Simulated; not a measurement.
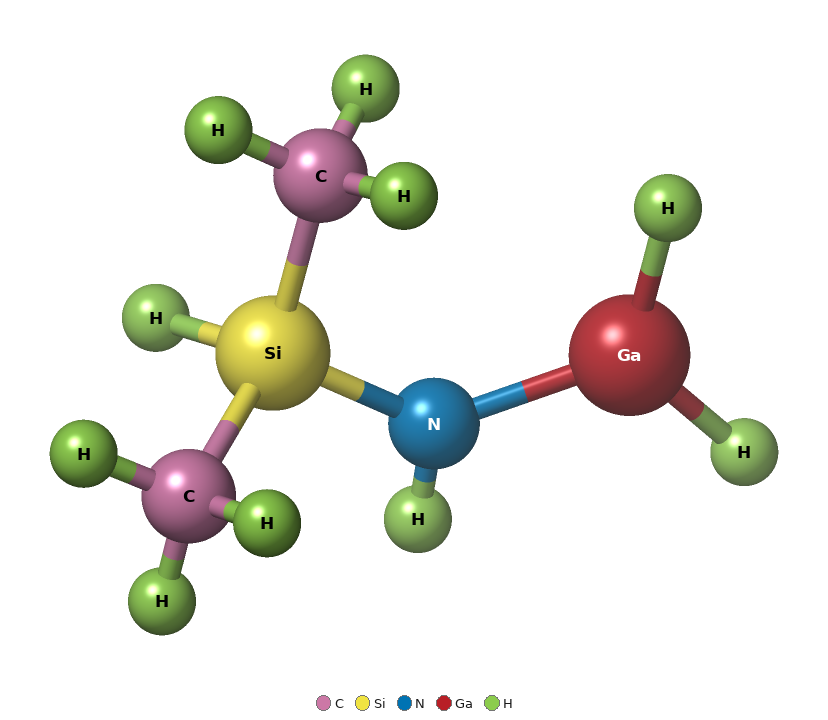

The picture shows a molecular structure as a ball-and-stick model. Every bond is drawn as one stick, whatever its order.

Computed geometry: PBE0-D4/def2-TZVP optimisation.

Describe the molecule.

The molecule is C2H10GaNSi. SMILES: `C[SiH](C)[NH][GaH2]`. Among its groups: Si–H bond, Si–N bond. The point group is C1. Coordination: 2 C tetrahedral; 1 Si tetrahedral; 1 N trigonal planar; 1 Ga trigonal planar.

More results for the same structure follow; atom numbers are the same in all pictures, views and colours differ.

## Shape

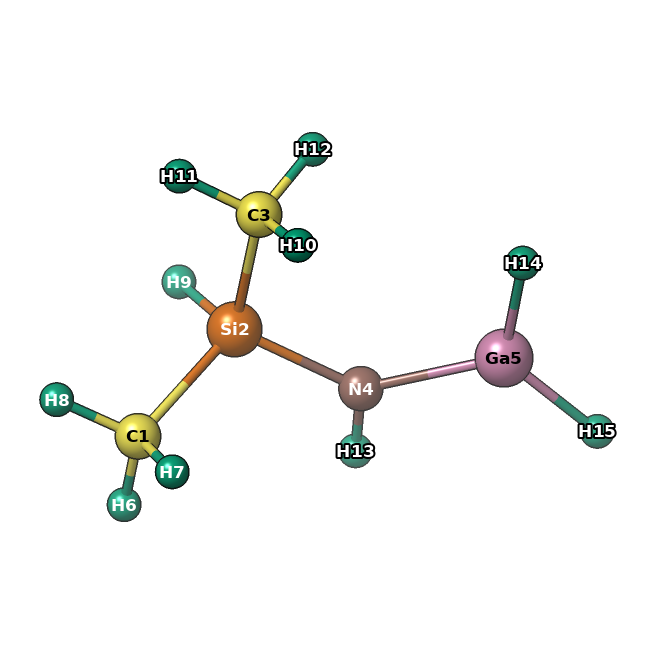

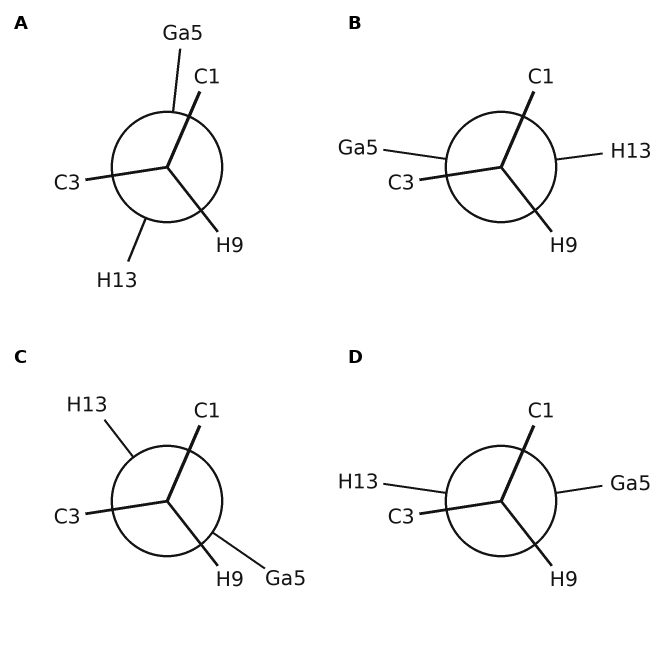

Atoms fade into the background with distance from the viewer. Bonds that would overlap in a projection are set slightly apart.

**Which Newman projection shows the view along Si2–N4, with Si2 in front?**

B. The torsion angle C1–Si2–N4–Ga5 is −122°, anticlinal.

## Levels of theory compared

Program: an electronic-structure code.

Compare HOMO energy (eV), dipole (D), HOMO–LUMO gap (eV) at these levels: B3LYP-D4/def2-TZVPP; PBE-D4/def2-TZVPP; r2SCAN-D4/def2-TZVPP; ωB97M-V/def2-TZVPP.

| level | HOMO energy (eV) | dipole (D) | HOMO–LUMO gap (eV) |
| --- | --- | --- | --- |
| B3LYP-D4/def2-TZVPP | −7.11 | 0.53 | 5.87 |
| PBE-D4/def2-TZVPP | −6.08 | 0.60 | 4.34 |
| r2SCAN-D4/def2-TZVPP | −6.34 | 0.58 | 4.87 |
| ωB97M-V/def2-TZVPP | −9.60 | 0.53 | 10.28 |

## Charges

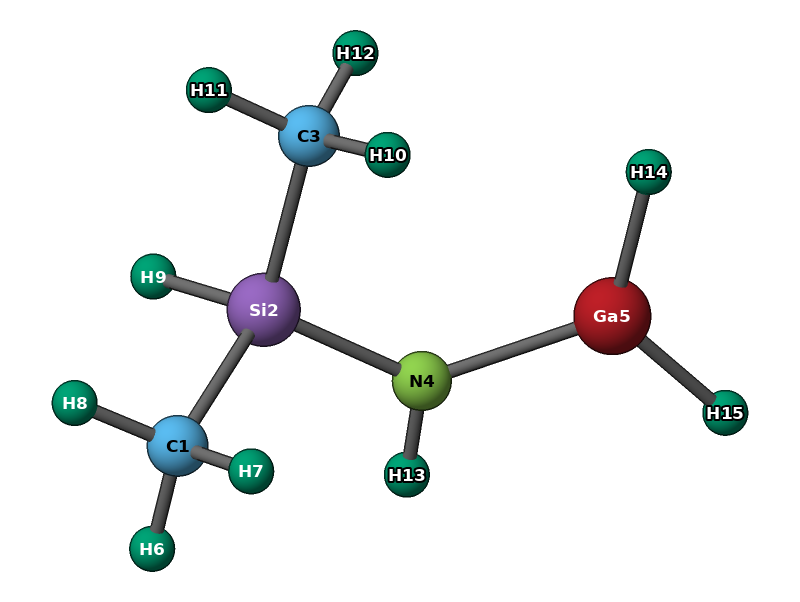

The questions are on Mulliken charges. Method: RKS PBE0-D4/def2-TZVP.

Give the Mulliken charges atom by atom.

| atom | value (e) |
| --- | --- |
| C1 | −0.48 |
| Si2 | 0.39 |
| C3 | −0.51 |
| N4 | −0.50 |
| Ga5 | 0.26 |
| H6 | 0.13 |
| H7 | 0.13 |
| H8 | 0.13 |
| H9 | −0.06 |
| H10 | 0.14 |
| H11 | 0.14 |
| H12 | 0.14 |
| H13 | 0.22 |
| H14 | −0.07 |
| H15 | −0.07 |

## Vibrations

Harmonic vibrations computed with RKS PBE0-D4/def2-TZVP at a stationary point of the same level.

**How many vibrational modes are there, and where do they lie?**

39 modes: 34, 124, 150, 165, 179, 204, 247, 295, 468, 540, 583, 608, 621, 661, 702, 737, 751, 785, 845, 892, 915, 927, 1158, 1272, 1280, 1442, 1444, 1451, 1456, 1988, 2007, 2161, 3042, 3049, 3125, 3128, 3130, 3137, 3589 cm⁻¹.

Mulliken values depend strongly on the basis set and can even reverse the polarity of a bond.

Wall-clock times with 15 atoms in the input: r2SCAN-D4/def2-TZVPP single point, 6 s; PBE-D4/def2-TZVPP single point, 8.5 s; B3LYP-D4/def2-TZVPP single point, 10 s; wB97M-V/def2-TZVPP single point, 11 s; PBE0-D4/def2-TZVP relaxation, 73 s; PBE0-D4/def2-TZVP vibrational analysis, 4.5 min. They ran on one NVIDIA H100 GPU, with 2 threads of AMD EPYC 7R13. Launch command: `dft run in.yaml --threads 2 --pin off --events-out ev --progress --plain --max-ram 32768MiB --backend cuda --devices 0, --max-vram 18GiB`. Each time covers all that its run computed. The hosts and some GPUs were shared, and the program was a development build.
